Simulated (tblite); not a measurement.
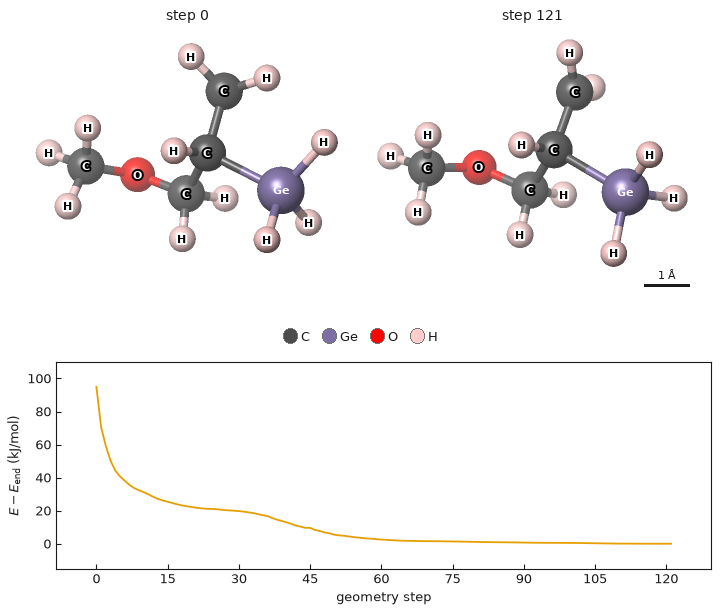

First and last geometry of a relaxation of C$_{4}$H$_{11}$GeO (multiplicity 2), with the history of the run. Style: ball-and-stick. Shown from a free direction.

All numbers below come from tblite, GFN2-xTB geometry optimisation, gas phase. 

What do the curves and the structures tell?

It converged. An H atom moves most after the best rigid fit: 1.59 Å. Largest moves by element: H 1.59 Å, Ge 0.19 Å, O 0.18 Å, C 0.13 Å. Some distances before and after: C–Ge 1.949 → 2.040 Å, Ge–H 1.573 → 1.496 Å, C–C 1.504 → 1.449 Å, Ge–H 1.549 → 1.497 Å. Bond angles that change, for instance: C–C–H 109.1° → 119.9°, H–C–H 110.0° → 118.7°, O–C–H 110.5° → 104.8°. Among other motions, groups turn about C–Ge by about 30°. After 121 geometry steps the energy has fallen by 94.9 kJ/mol. Cost: 0.56 s on 1 thread of Arm Neoverse V2, on a shared host.
